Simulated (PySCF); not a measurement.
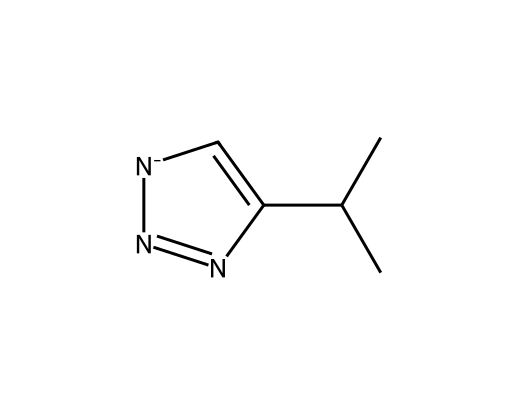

The species has charge −1 and is a spin singlet. Computed geometry: GFN2-xTB optimisation. No frequency run is at hand to confirm it as a minimum. Properties computed with PBE0/def2-SVPD, gas phase (PySCF 2.14.0).

Predict the main results.

The species is C5H8N3(-) (`CC(C)c1c[n-]nn1`).
- HOMO energy (Kohn–Sham orbital): −1.54 eV
- mean static polarisability: 86.5 bohr³

Timing: the TDDFT PBE0/def2-SVPD run behind this (16 atoms in its input) needed 39 s of wall time on one thread of Arm Neoverse V1, with a peak memory of 0.92 GiB. The host was shared with other jobs, which can slow a run.
